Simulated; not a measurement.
```xyz
13

O     1.5959    0.0152    2.2921
C     0.4048   -0.3195    1.5054
Si    0.8810   -0.0414   -0.3479
Si    2.1484    1.9510   -0.3805
O     3.1069    1.9144    1.0511
H     1.4843   -0.2040    3.2343
H     0.1165   -1.3620    1.6777
H    -0.4341    0.3256    1.7906
H    -0.3910    0.0183   -1.1447
H     1.6656   -1.2320   -0.8093
H     1.2141    3.1298   -0.4066
H     3.0419    2.0306   -1.5792
H     2.7970    1.2824    1.7381
```

Level of theory: RKS CAM-B3LYP-D4/6-31G.

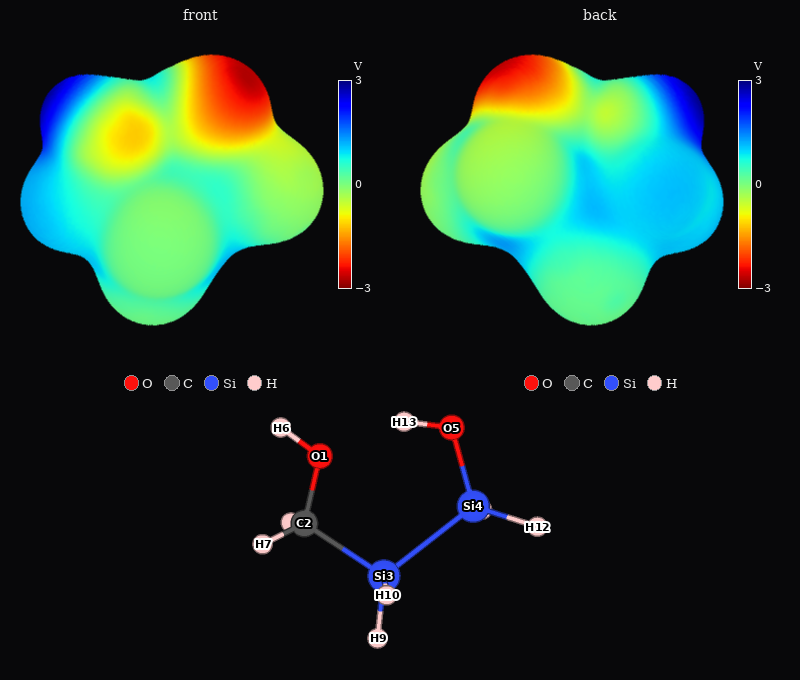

CH$_{8}$O$_{2}$Si$_{2}$ (SMILES OC[SiH2][SiH2]O). The electrostatic potential painted on the density surface at 0.002 e/bohr³, seen from the front and from behind; the colour scale runs from red (negative) to blue (positive). The bare structure is drawn below in the same view.

**Describe the electrostatic potential map.**

The most negative region (about −2.7 V, or −62 kcal/mol for a unit charge) lies over O5, the most positive (about +2.8 V, or +65 kcal/mol for a unit charge) over H6. O5 is a likely acceptor of a hydrogen bond.

The CAM-B3LYP-D4/6-31G relaxation behind this (13 atoms in its input) took 4.7 min of wall time on one thread of Arm Neoverse N1. Launch command: `dft run input.yaml --threads 1 --pin off --max-ram 2048MiB --backend cpu --events-out ev --progress --plain --runs-dir out`. The host was shared with other jobs. The program was a development build.
